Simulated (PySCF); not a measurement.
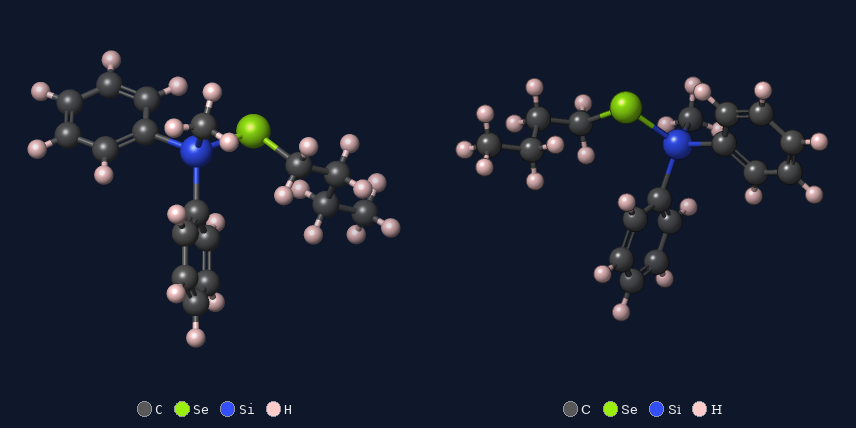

Two views of one molecule.

Computed geometry: GFN2-xTB optimisation. No frequency run is at hand to confirm it as a minimum.

Identify the structure.

Formula C₁₇H₂₂SeSi. As SMILES it reads `CCCC[Se][Si](C)(c1ccccc1)c1ccccc1`. Independent rings (smallest set): 2 of 6 members, 2 of them aromatic. This geometry has C1 symmetry.

Time and hardware: the PBE0-D3(BJ)/def2-SVP geometry optimisation behind this (41 atoms in its input) took 11 min on 4 threads of Arm Neoverse V2, with a peak memory of 3.3 GiB. The host was shared, so the time is rough.
